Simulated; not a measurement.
# Run report: ZrNH$_{4}$Cl$_{3}$, molecular dynamics (part 1 of 4)

- system: ZrNH$_{4}$Cl$_{3}$
- method: RHF/def2-SVP

It belongs to a series of runs on one base structure; here: dynamics from the highest image of the converged band. Figures and captions count atoms from 1; the log counts them from 0 in places.

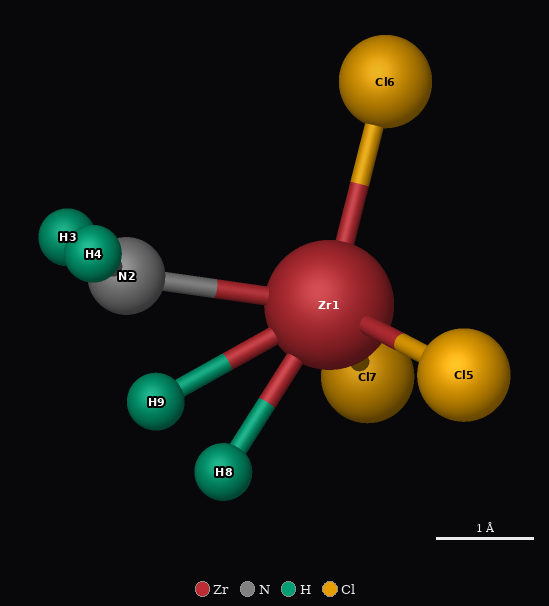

Figure 1. The structure as given in the input (ball-and-stick view, seen at a tilt; atoms are numbered from 1 in the order of the input). Sticks mark near contacts. Bond lengths as drawn: Cl–Zr 2.37 to 2.40 Å, H–N 1.01 Å, H–Zr 2.08 to 2.09 Å and N–Zr 2.17 Å.

Input:
```yaml
crystal:
  periodic: [false, false, false]
  atoms:
    - { symbol: Zr, position_ang: [0.176228, -0.212766, 0.083882] }
    - { symbol: "N", position_ang: [0.084145, -0.165357, 2.25028] }
    - { symbol: H, position_ang: [-0.798031, -0.249081, 2.731785] }
    - { symbol: H, position_ang: [0.712515, 0.385981, 2.813603] }
    - { symbol: Cl, position_ang: [2.260921, 0.227516, -0.955181] }
    - { symbol: Cl, position_ang: [-0.979745, 1.853925, -0.284195] }
    - { symbol: Cl, position_ang: [-1.312702, -1.788619, -0.865178] }
    - { symbol: H, position_ang: [1.123718, -1.790935, 1.047662] }
    - { symbol: H, position_ang: [0.714548, -1.265963, 1.81254] }
basis:
  gaussian: { orbitals: def2-SVP }
hamiltonian:
  xc: hf
md:
  timestep: 0.5
  n_steps: 200
  ensemble: nve
  temperature: 100.0
  initial_velocities: maxwell_boltzmann
  seed: 6962
```

Run as:
```bash
dft run input.yaml --threads 2 --pin off --max-ram 3072MiB --backend cpu --events-out ev --progress --plain --runs-dir out
```

Log:
```
Engine: dft, x86_64-unknown-linux-gnu
Functional definition: HF
  exchange = exact_x
  correlation = 0
1244 factors; integrals over basis functions are off by at most 4.2e-4 eV
mean field evaluation 1: about -40310.4321 eV, gradient 3.9e1 eV
mean field evaluation 2: about -40310.5414 eV, gradient 3.9e1 eV
mean field evaluation 4: about -40314.6254 eV, gradient 2.8e0 eV
mean field evaluation 8: about -40314.6732 eV, gradient 2.8e-1 eV
mean field -40314.67368603 eV, -1481.5369316943 hartree, gradient 4.7e-5 eV, S^2 0.000000; 0 other end points of the search recorded, 0 dependent functions left out
the calculation of the forces begins
reference -40314.67368603 eV, -1481.5369316943 hartree; 37, 37 occupied and 82, 82 virtual orbitals, 1244 factors
md step     0: t =     0.00 fs  T =   100.0 K  F+E_penalty+E_count = -40314.67368603 eV  E_kin = 0.090482 eV  conserved = -40314.58320403 eV  (39 SCF iters)
these checks for a lower state are left out or cut short: starts, cluster_reference, orbital_swaps, neighbouring_geometries, increment
1244 factors; integrals over basis functions are off by at most 4.0e-4 eV
mean field evaluation 16: about -40314.6709 eV, gradient 1.2e-3 eV
mean field -40314.67092759 eV, -1481.5368303236 hartree, gradient 2.3e-5 eV, S^2 0.000000; 0 other end points of the search recorded, 0 dependent functions left out
the calculation of the forces begins
reference -40314.67092759 eV, -1481.5368303236 hartree; 37, 37 occupied and 82, 82 virtual orbitals, 1244 factors
md step     1: t =     0.50 fs  T =    97.0 K  F+E_penalty+E_count = -40314.67092759 eV  E_kin = 0.087772 eV  conserved = -40314.58315567 eV  (29 SCF iters)
[... from here on the SCF iterations and repeated set-up lines of each step are left out, up to the last step ...]
md step     2: t =     1.00 fs  T =    89.4 K  F+E_penalty+E_count = -40314.66392042 eV  E_kin = 0.080910 eV  conserved = -40314.58301011 eV  (29 SCF iters)
md step     3: t =     1.50 fs  T =    79.7 K  F+E_penalty+E_count = -40314.65494842 eV  E_kin = 0.072117 eV  conserved = -40314.58283159 eV  (30 SCF iters)
md step     4: t =     2.00 fs  T =    70.8 K  F+E_penalty+E_count = -40314.64677694 eV  E_kin = 0.064068 eV  conserved = -40314.58270911 eV  (28 SCF iters)
md step     5: t =     2.50 fs  T =    64.8 K  F+E_penalty+E_count = -40314.64130038 eV  E_kin = 0.058600 eV  conserved = -40314.58270067 eV  (28 SCF iters)
md step     6: t =     3.00 fs  T =    61.8 K  F+E_penalty+E_count = -40314.63866910 eV  E_kin = 0.055876 eV  conserved = -40314.58279339 eV  (29 SCF iters)
md step     7: t =     3.50 fs  T =    60.3 K  F+E_penalty+E_count = -40314.63747928 eV  E_kin = 0.054564 eV  conserved = -40314.58291530 eV  (28 SCF iters)
md step     8: t =     4.00 fs  T =    58.4 K  F+E_penalty+E_count = -40314.63585418 eV  E_kin = 0.052867 eV  conserved = -40314.58298754 eV  (29 SCF iters)
md step     9: t =     4.50 fs  T =    54.9 K  F+E_penalty+E_count = -40314.63264922 eV  E_kin = 0.049677 eV  conserved = -40314.58297190 eV  (28 SCF iters)
md step    10: t =     5.00 fs  T =    49.9 K  F+E_penalty+E_count = -40314.62806314 eV  E_kin = 0.045181 eV  conserved = -40314.58288241 eV  (29 SCF iters)
md step    11: t =     5.50 fs  T =    45.0 K  F+E_penalty+E_count = -40314.62345052 eV  E_kin = 0.040684 eV  conserved = -40314.58276666 eV  (28 SCF iters)
md step    12: t =     6.00 fs  T =    41.9 K  F+E_penalty+E_count = -40314.62059765 eV  E_kin = 0.037919 eV  conserved = -40314.58267826 eV  (28 SCF iters)
md step    13: t =     6.50 fs  T =    42.2 K  F+E_penalty+E_count = -40314.62088077 eV  E_kin = 0.038224 eV  conserved = -40314.58265637 eV  (29 SCF iters)
md step    14: t =     7.00 fs  T =    46.3 K  F+E_penalty+E_count = -40314.62463859 eV  E_kin = 0.041923 eV  conserved = -40314.58271548 eV  (28 SCF iters)
md step    15: t =     7.50 fs  T =    53.2 K  F+E_penalty+E_count = -40314.63093736 eV  E_kin = 0.048095 eV  conserved = -40314.58284235 eV  (29 SCF iters)
md step    16: t =     8.00 fs  T =    60.5 K  F+E_penalty+E_count = -40314.63778462 eV  E_kin = 0.054787 eV  conserved = -40314.58299810 eV  (28 SCF iters)
md step    17: t =     8.50 fs  T =    65.9 K  F+E_penalty+E_count = -40314.64275414 eV  E_kin = 0.059628 eV  conserved = -40314.58312657 eV  (28 SCF iters)
md step    18: t =     9.00 fs  T =    67.1 K  F+E_penalty+E_count = -40314.64387451 eV  E_kin = 0.060702 eV  conserved = -40314.58317225 eV  (28 SCF iters)
md step    19: t =     9.50 fs  T =    63.4 K  F+E_penalty+E_count = -40314.64048511 eV  E_kin = 0.057378 eV  conserved = -40314.58310744 eV  (28 SCF iters)
md step    20: t =    10.00 fs  T =    56.0 K  F+E_penalty+E_count = -40314.63363988 eV  E_kin = 0.050685 eV  conserved = -40314.58295532 eV  (28 SCF iters)
md step    21: t =    10.50 fs  T =    47.4 K  F+E_penalty+E_count = -40314.62571536 eV  E_kin = 0.042925 eV  conserved = -40314.58279038 eV  (29 SCF iters)
md step    22: t =    11.00 fs  T =    40.4 K  F+E_penalty+E_count = -40314.61926148 eV  E_kin = 0.036563 eV  conserved = -40314.58269885 eV  (28 SCF iters)
md step    23: t =    11.50 fs  T =    36.4 K  F+E_penalty+E_count = -40314.61569469 eV  E_kin = 0.032972 eV  conserved = -40314.58272244 eV  (29 SCF iters)
md step    24: t =    12.00 fs  T =    35.2 K  F+E_penalty+E_count = -40314.61466857 eV  E_kin = 0.031839 eV  conserved = -40314.58283000 eV  (29 SCF iters)
md step    25: t =    12.50 fs  T =    34.9 K  F+E_penalty+E_count = -40314.61453752 eV  E_kin = 0.031595 eV  conserved = -40314.58294267 eV  (29 SCF iters)
md step    26: t =    13.00 fs  T =    33.8 K  F+E_penalty+E_count = -40314.61354737 eV  E_kin = 0.030559 eV  conserved = -40314.58298853 eV  (40 SCF iters)
md step    27: t =    13.50 fs  T =    30.9 K  F+E_penalty+E_count = -40314.61094318 eV  E_kin = 0.028001 eV  conserved = -40314.58294239 eV  (30 SCF iters)
md step    28: t =    14.00 fs  T =    27.1 K  F+E_penalty+E_count = -40314.60738867 eV  E_kin = 0.024561 eV  conserved = -40314.58282778 eV  (30 SCF iters)
md step    29: t =    14.50 fs  T =    24.2 K  F+E_penalty+E_count = -40314.60463141 eV  E_kin = 0.021936 eV  conserved = -40314.58269492 eV  (29 SCF iters)
md step    30: t =    15.00 fs  T =    24.5 K  F+E_penalty+E_count = -40314.60473243 eV  E_kin = 0.022138 eV  conserved = -40314.58259486 eV  (29 SCF iters)
md step    31: t =    15.50 fs  T =    29.5 K  F+E_penalty+E_count = -40314.60926045 eV  E_kin = 0.026698 eV  conserved = -40314.58256198 eV  (28 SCF iters)
md step    32: t =    16.00 fs  T =    39.9 K  F+E_penalty+E_count = -40314.61874021 eV  E_kin = 0.036134 eV  conserved = -40314.58260587 eV  (28 SCF iters)
md step    33: t =    16.50 fs  T =    55.0 K  F+E_penalty+E_count = -40314.63250066 eV  E_kin = 0.049793 eV  conserved = -40314.58270816 eV  (28 SCF iters)
md step    34: t =    17.00 fs  T =    73.1 K  F+E_penalty+E_count = -40314.64896531 eV  E_kin = 0.066138 eV  conserved = -40314.58282730 eV  (28 SCF iters)
md step    35: t =    17.50 fs  T =    92.2 K  F+E_penalty+E_count = -40314.66632218 eV  E_kin = 0.083414 eV  conserved = -40314.58290804 eV  (29 SCF iters)
md step    36: t =    18.00 fs  T =   111.1 K  F+E_penalty+E_count = -40314.68339412 eV  E_kin = 0.100491 eV  conserved = -40314.58290288 eV  (28 SCF iters)
md step    37: t =    18.50 fs  T =   129.9 K  F+E_penalty+E_count = -40314.70036644 eV  E_kin = 0.117566 eV  conserved = -40314.58280031 eV  (36 SCF iters)
md step    38: t =    19.00 fs  T =   150.6 K  F+E_penalty+E_count = -40314.71894291 eV  E_kin = 0.136298 eV  conserved = -40314.58264445 eV  (37 SCF iters)
md step    39: t =    19.50 fs  T =   175.9 K  F+E_penalty+E_count = -40314.74165591 eV  E_kin = 0.159132 eV  conserved = -40314.58252372 eV  (37 SCF iters)
md step    40: t =    20.00 fs  T =   207.8 K  F+E_penalty+E_count = -40314.77053154 eV  E_kin = 0.188010 eV  conserved = -40314.58252156 eV  (38 SCF iters)
md step    41: t =    20.50 fs  T =   246.7 K  F+E_penalty+E_count = -40314.80585326 eV  E_kin = 0.223195 eV  conserved = -40314.58265838 eV  (38 SCF iters)
md step    42: t =    21.00 fs  T =   290.7 K  F+E_penalty+E_count = -40314.84587649 eV  E_kin = 0.263006 eV  conserved = -40314.58287050 eV  (37 SCF iters)
md step    43: t =    21.50 fs  T =   336.8 K  F+E_penalty+E_count = -40314.88779540 eV  E_kin = 0.304753 eV  conserved = -40314.58304281 eV  (37 SCF iters)
md step    44: t =    22.00 fs  T =   382.8 K  F+E_penalty+E_count = -40314.92944889 eV  E_kin = 0.346371 eV  conserved = -40314.58307746 eV  (38 SCF iters)
md step    45: t =    22.50 fs  T =   428.6 K  F+E_penalty+E_count = -40314.97074684 eV  E_kin = 0.387792 eV  conserved = -40314.58295522 eV  (38 SCF iters)
md step    46: t =    23.00 fs  T =   476.5 K  F+E_penalty+E_count = -40315.01388115 eV  E_kin = 0.431120 eV  conserved = -40314.58276102 eV  (40 SCF iters)
md step    47: t =    23.50 fs  T =   529.8 K  F+E_penalty+E_count = -40315.06198434 eV  E_kin = 0.479344 eV  conserved = -40314.58264021 eV  (40 SCF iters)
md step    48: t =    24.00 fs  T =   590.4 K  F+E_penalty+E_count = -40315.11693104 eV  E_kin = 0.534232 eV  conserved = -40314.58269908 eV  (40 SCF iters)
md step    49: t =    24.50 fs  T =   657.4 K  F+E_penalty+E_count = -40315.17779048 eV  E_kin = 0.594871 eV  conserved = -40314.58291912 eV  (40 SCF iters)
md step    50: t =    25.00 fs  T =   727.1 K  F+E_penalty+E_count = -40315.24111108 eV  E_kin = 0.657930 eV  conserved = -40314.58318130 eV  (40 SCF iters)
md step    51: t =    25.50 fs  T =   795.0 K  F+E_penalty+E_count = -40315.30271495 eV  E_kin = 0.719352 eV  conserved = -40314.58336294 eV  (40 SCF iters)
md step    52: t =    26.00 fs  T =   857.8 K  F+E_penalty+E_count = -40315.35960670 eV  E_kin = 0.776199 eV  conserved = -40314.58340809 eV  (40 SCF iters)
md step    53: t =    26.50 fs  T =   914.6 K  F+E_penalty+E_count = -40315.41090872 eV  E_kin = 0.827578 eV  conserved = -40314.58333075 eV  (40 SCF iters)
md step    54: t =    27.00 fs  T =   966.5 K  F+E_penalty+E_count = -40315.45768790 eV  E_kin = 0.874499 eV  conserved = -40314.58318864 eV  (40 SCF iters)
md step    55: t =    27.50 fs  T =  1015.7 K  F+E_penalty+E_count = -40315.50205349 eV  E_kin = 0.918994 eV  conserved = -40314.58305970 eV  (40 SCF iters)
md step    56: t =    28.00 fs  T =  1064.2 K  F+E_penalty+E_count = -40315.54591372 eV  E_kin = 0.962892 eV  conserved = -40314.58302141 eV  (40 SCF iters)
md step    57: t =    28.50 fs  T =  1112.6 K  F+E_penalty+E_count = -40315.58977884 eV  E_kin = 1.006667 eV  conserved = -40314.58311158 eV  (40 SCF iters)
md step    58: t =    29.00 fs  T =  1159.3 K  F+E_penalty+E_count = -40315.63222988 eV  E_kin = 1.048947 eV  conserved = -40314.58328256 eV  (40 SCF iters)
md step    59: t =    29.50 fs  T =  1201.7 K  F+E_penalty+E_count = -40315.67069106 eV  E_kin = 1.087287 eV  conserved = -40314.58340450 eV  (40 SCF iters)
md step    60: t =    30.00 fs  T =  1237.8 K  F+E_penalty+E_count = -40315.70336537 eV  E_kin = 1.120002 eV  conserved = -40314.58336345 eV  (40 SCF iters)
md step    61: t =    30.50 fs  T =  1268.4 K  F+E_penalty+E_count = -40315.73085646 eV  E_kin = 1.147669 eV  conserved = -40314.58318761 eV  (40 SCF iters)
md step    62: t =    31.00 fs  T =  1296.0 K  F+E_penalty+E_count = -40315.75567895 eV  E_kin = 1.172630 eV  conserved = -40314.58304944 eV  (40 SCF iters)
md step    63: t =    31.50 fs  T =  1322.6 K  F+E_penalty+E_count = -40315.77976432 eV  E_kin = 1.196683 eV  conserved = -40314.58308174 eV  (40 SCF iters)
md step    64: t =    32.00 fs  T =  1347.6 K  F+E_penalty+E_count = -40315.80258078 eV  E_kin = 1.219357 eV  conserved = -40314.58322365 eV  (40 SCF iters)
md step    65: t =    32.50 fs  T =  1369.0 K  F+E_penalty+E_count = -40315.82200462 eV  E_kin = 1.238703 eV  conserved = -40314.58330155 eV  (40 SCF iters)
md step    66: t =    33.00 fs  T =  1385.5 K  F+E_penalty+E_count = -40315.83683322 eV  E_kin = 1.253611 eV  conserved = -40314.58322237 eV  (40 SCF iters)
md step    67: t =    33.50 fs  T =  1398.2 K  F+E_penalty+E_count = -40315.84820223 eV  E_kin = 1.265160 eV  conserved = -40314.58304176 eV  (40 SCF iters)
md step    68: t =    34.00 fs  T =  1410.1 K  F+E_penalty+E_count = -40315.85881095 eV  E_kin = 1.275922 eV  conserved = -40314.58288861 eV  (40 SCF iters)
md step    69: t =    34.50 fs  T =  1423.6 K  F+E_penalty+E_count = -40315.87097785 eV  E_kin = 1.288113 eV  conserved = -40314.58286464 eV  (40 SCF iters)
md step    70: t =    35.00 fs  T =  1439.0 K  F+E_penalty+E_count = -40315.88504933 eV  E_kin = 1.302057 eV  conserved = -40314.58299198 eV  (40 SCF iters)
md step    71: t =    35.50 fs  T =  1454.2 K  F+E_penalty+E_count = -40315.89903125 eV  E_kin = 1.315823 eV  conserved = -40314.58320871 eV  (40 SCF iters)
md step    72: t =    36.00 fs  T =  1465.7 K  F+E_penalty+E_count = -40315.90955502 eV  E_kin = 1.326161 eV  conserved = -40314.58339449 eV  (40 SCF iters)
md step    73: t =    36.50 fs  T =  1470.3 K  F+E_penalty+E_count = -40315.91376971 eV  E_kin = 1.330349 eV  conserved = -40314.58342028 eV  (40 SCF iters)
md step    74: t =    37.00 fs  T =  1467.8 K  F+E_penalty+E_count = -40315.91132445 eV  E_kin = 1.328096 eV  conserved = -40314.58322823 eV  (40 SCF iters)
md step    75: t =    37.50 fs  T =  1461.4 K  F+E_penalty+E_count = -40315.90519382 eV  E_kin = 1.322286 eV  conserved = -40314.58290735 eV  (40 SCF iters)
md step    76: t =    38.00 fs  T =  1456.1 K  F+E_penalty+E_count = -40315.90022351 eV  E_kin = 1.317538 eV  conserved = -40314.58268594 eV  (41 SCF iters)
md step    77: t =    38.50 fs  T =  1455.4 K  F+E_penalty+E_count = -40315.89967966 eV  E_kin = 1.316916 eV  conserved = -40314.58276329 eV  (40 SCF iters)
md step    78: t =    39.00 fs  T =  1458.0 K  F+E_penalty+E_count = -40315.90235887 eV  E_kin = 1.319258 eV  conserved = -40314.58310134 eV  (41 SCF iters)
md step    79: t =    39.50 fs  T =  1458.6 K  F+E_penalty+E_count = -40315.90317163 eV  E_kin = 1.319730 eV  conserved = -40314.58344187 eV  (41 SCF iters)
md step    80: t =    40.00 fs  T =  1451.6 K  F+E_penalty+E_count = -40315.89695519 eV  E_kin = 1.313414 eV  conserved = -40314.58354151 eV  (41 SCF iters)
md step    81: t =    40.50 fs  T =  1435.4 K  F+E_penalty+E_count = -40315.88214678 eV  E_kin = 1.298791 eV  conserved = -40314.58335620 eV  (41 SCF iters)
md step    82: t =    41.00 fs  T =  1413.0 K  F+E_penalty+E_count = -40315.86156784 eV  E_kin = 1.278549 eV  conserved = -40314.58301852 eV  (41 SCF iters)
md step    83: t =    41.50 fs  T =  1390.1 K  F+E_penalty+E_count = -40315.84046305 eV  E_kin = 1.257747 eV  conserved = -40314.58271558 eV  (41 SCF iters)
md step    84: t =    42.00 fs  T =  1371.5 K  F+E_penalty+E_count = -40315.82359199 eV  E_kin = 1.241004 eV  conserved = -40314.58258799 eV  (41 SCF iters)
md step    85: t =    42.50 fs  T =  1359.7 K  F+E_penalty+E_count = -40315.81298372 eV  E_kin = 1.230300 eV  conserved = -40314.58268385 eV  (41 SCF iters)
md step    86: t =    43.00 fs  T =  1353.0 K  F+E_penalty+E_count = -40315.80715884 eV  E_kin = 1.224211 eV  conserved = -40314.58294742 eV  (40 SCF iters)
md step    87: t =    43.50 fs  T =  1347.0 K  F+E_penalty+E_count = -40315.80203500 eV  E_kin = 1.218804 eV  conserved = -40314.58323125 eV  (40 SCF iters)
md step    88: t =    44.00 fs  T =  1337.2 K  F+E_penalty+E_count = -40315.79327288 eV  E_kin = 1.209923 eV  conserved = -40314.58334945 eV  (40 SCF iters)
md step    89: t =    44.50 fs  T =  1321.7 K  F+E_penalty+E_count = -40315.77912393 eV  E_kin = 1.195930 eV  conserved = -40314.58319414 eV  (40 SCF iters)
md step    90: t =    45.00 fs  T =  1303.2 K  F+E_penalty+E_count = -40315.76199945 eV  E_kin = 1.179152 eV  conserved = -40314.58284765 eV  (44 SCF iters)
md step    91: t =    45.50 fs  T =  1287.1 K  F+E_penalty+E_count = -40315.74714231 eV  E_kin = 1.164583 eV  conserved = -40314.58255947 eV  (31 SCF iters)
md step    92: t =    46.00 fs  T =  1278.0 K  F+E_penalty+E_count = -40315.73890255 eV  E_kin = 1.156368 eV  conserved = -40314.58253405 eV  (29 SCF iters)
md step    93: t =    46.50 fs  T =  1276.5 K  F+E_penalty+E_count = -40315.73772502 eV  E_kin = 1.154982 eV  conserved = -40314.58274296 eV  (29 SCF iters)
md step    94: t =    47.00 fs  T =  1279.3 K  F+E_penalty+E_count = -40315.74051506 eV  E_kin = 1.157529 eV  conserved = -40314.58298566 eV  (29 SCF iters)
md step    95: t =    47.50 fs  T =  1282.6 K  F+E_penalty+E_count = -40315.74357313 eV  E_kin = 1.160480 eV  conserved = -40314.58309309 eV  (28 SCF iters)
md step    96: t =    48.00 fs  T =  1284.4 K  F+E_penalty+E_count = -40315.74519141 eV  E_kin = 1.162157 eV  conserved = -40314.58303424 eV  (29 SCF iters)
md step    97: t =    48.50 fs  T =  1285.7 K  F+E_penalty+E_count = -40315.74622345 eV  E_kin = 1.163339 eV  conserved = -40314.58288406 eV  (30 SCF iters)
md step    98: t =    49.00 fs  T =  1288.9 K  F+E_penalty+E_count = -40315.74897262 eV  E_kin = 1.166223 eV  conserved = -40314.58274938 eV  (31 SCF iters)
md step    99: t =    49.50 fs  T =  1296.2 K  F+E_penalty+E_count = -40315.75552646 eV  E_kin = 1.172815 eV  conserved = -40314.58271164 eV  (31 SCF iters)
md step   100: t =    50.00 fs  T =  1308.2 K  F+E_penalty+E_count = -40315.76646993 eV  E_kin = 1.183676 eV  conserved = -40314.58279388 eV  (30 SCF iters)
md step   101: t =    50.50 fs  T =  1323.6 K  F+E_penalty+E_count = -40315.78053193 eV  E_kin = 1.197584 eV  conserved = -40314.58294744 eV  (30 SCF iters)
md step   102: t =    51.00 fs  T =  1339.8 K  F+E_penalty+E_count = -40315.79537812 eV  E_kin = 1.212314 eV  conserved = -40314.58306417 eV  (30 SCF iters)
md step   103: t =    51.50 fs  T =  1355.2 K  F+E_penalty+E_count = -40315.80927321 eV  E_kin = 1.226229 eV  conserved = -40314.58304464 eV  (41 SCF iters)
md step   104: t =    52.00 fs  T =  1370.0 K  F+E_penalty+E_count = -40315.82254318 eV  E_kin = 1.239646 eV  conserved = -40314.58289729 eV  (41 SCF iters)
```

Timing: the run behind this (9 atoms in its input) took 4.7 min (wall time) on 2 threads of AMD EPYC 9R14 (Zen 4), with a peak memory of 0.3 GiB. The host was shared, and the program was a development build.
